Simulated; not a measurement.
# Stretching a chain: linear Ru chain

Runs of a linear Ru chain, by PBE; each point is a run of its own.

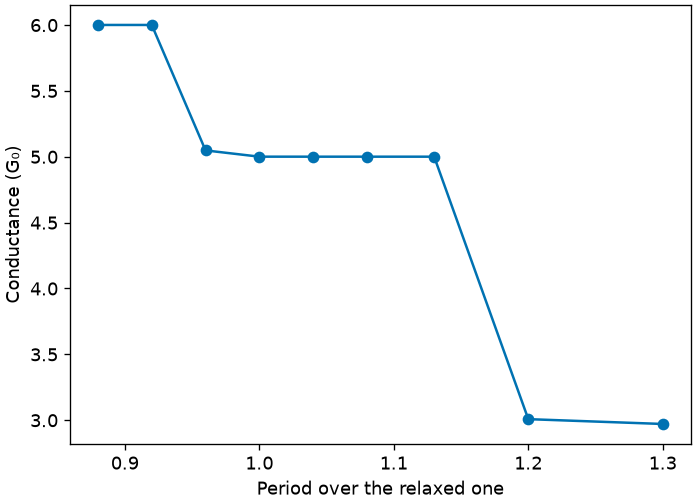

At the relaxed period the conductance is 5.00 G₀; squeezed to 0.88 of it the chain has 6.00 and drawn out to 1.30 it has 2.97. The sizes of the chain's magnetic moments add up to 0.0 μB a cell at 0.88 and 3.2 at 1.3. They change most between 1.13 and 1.2, from 1.7 to 3.2 μB, where the conductance goes from 5.00 to 3.01 G₀; runs started from other moments may change elsewhere. The atoms stay evenly spaced along the axis here, where a real chain might bend, pair up or break. The values count the open channels of a perfect chain, without contacts. Thermal smearing or an odd number of channels over both spins keeps some of them from being whole numbers.

```
Period over the relaxed one  Conductance (G₀)
                       0.88              6.00
                       0.92              6.00
                       0.96              5.05
                          1              5.00
                       1.04              5.00
                       1.08              5.00
                       1.13              5.00
                        1.2              3.01
                        1.3              2.97
```

Values given without a source come from calculations.

Wall times in the study that this comes from, which may hold more runs than are used here (SCF and transmission, PBE, spin-polarised, Ru, 1 atom, cutoff 420 eV), all on 4 threads of AMD EPYC 7R43 (Zen 3), shared host:

| k-mesh | wall time |
| --- | --- |
| 1×1×42 | 57 s |
| 1×1×40 | 58 s |
| 1×1×38 | 60 s |
| 1×1×37 | 51 s |
| 1×1×35 | 45 s |
| 1×1×34 | 40 s |
| 1×1×33 | 51 s |
| 1×1×31 | 57 s |
| 1×1×28 | 38 s |
